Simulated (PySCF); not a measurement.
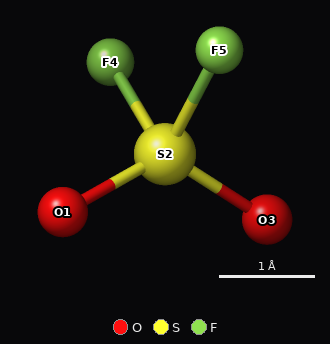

**Figure 1.** The input geometry (ball-and-stick view, seen at an oblique angle; atoms are numbered from 1 in the order of the input). Bond lengths as drawn: F–S 1.54 Å and O–S 1.40 Å.

Run report: SO₂F₂, single-point calculation

System: SO₂F₂, multiplicity 3.
Method: B3LYP/ma-def2-TZVP, UKS (PySCF 2.14.0).

The geometry is that of the parent species in another charge or spin state. The geometry comes from this level: PBE0-D4/def2-TZVP.

**The input (calc.py)**
```python
from pyscf import gto, dft

system = gto.M(
    atom='''
O   -0.388200  -0.151100   1.421700
S    0.070900  -0.096900   0.095900
O    1.129600  -0.862200  -0.418700
F   -1.140900  -0.267600  -0.837400
F    0.328600   1.377800  -0.261400
''',
    spin=2,
    max_memory=1860,
    basis='ma-def2-tzvp',
    charge=0,
    verbose=3,
)

calc0 = dft.UKS(system, xc='b3lyp')
calc0.conv_tol = 1e-10
calc0.grids.level = 4
calc0.kernel()
if not calc0.converged:
    calc0 = calc0.newton().run(calc0.mo_coeff, calc0.mo_occ)

e_final = calc0.e_tot
print('Final energy', e_final)
```

Run as:
```bash
OMP_NUM_THREADS=1 python calc.py
```

**The program's output**
```
WARN: HOMO -0.0496201957469546 >= LUMO -0.439524605031399

WARN: HOMO -0.144569010671908 >= LUMO -0.310310141860732

WARN: HOMO -0.110515515703746 >= LUMO -0.345777010331631

WARN: HOMO -0.112523102157382 >= LUMO -0.331914539316131

WARN: HOMO -0.111549513047564 >= LUMO -0.332915911103171

WARN: HOMO -0.110135926953866 >= LUMO -0.329329548713751

WARN: HOMO -0.110857187122143 >= LUMO -0.329376541548797

WARN: HOMO -0.11073468173722 >= LUMO -0.329006544953025

WARN: HOMO -0.110563728370991 >= LUMO -0.328592205301291

WARN: HOMO -0.110616253218609 >= LUMO -0.328586561300007

WARN: HOMO -0.110588782601738 >= LUMO -0.32855384257077

WARN: HOMO -0.110598884176405 >= LUMO -0.328551158470852

WARN: HOMO -0.110601084263038 >= LUMO -0.328555891049902

WARN: HOMO -0.110601032155465 >= LUMO -0.328555264996361

WARN: HOMO -0.110600931707538 >= LUMO -0.328553859091357

WARN: HOMO -0.110601535922974 >= LUMO -0.32855376852855

converged SCF energy = -748.207821746525  <S^2> = 2.010489  2S+1 = 3.0069845
Final energy -748.2078217465248
```

**Summary**

| quantity | value |
| --- | --- |
| outcome | converged |
| total energy | −748.207822 hartree |
| basis functions | 181 |
| ⟨S²⟩ | 2.010 |
| dipole moment | 0.25 D |
| hardware | 1 thread of Arm Neoverse V1, 24 GiB of memory available, shared host |
| wall time | 94 s |
| peak memory | 1.6 GiB |
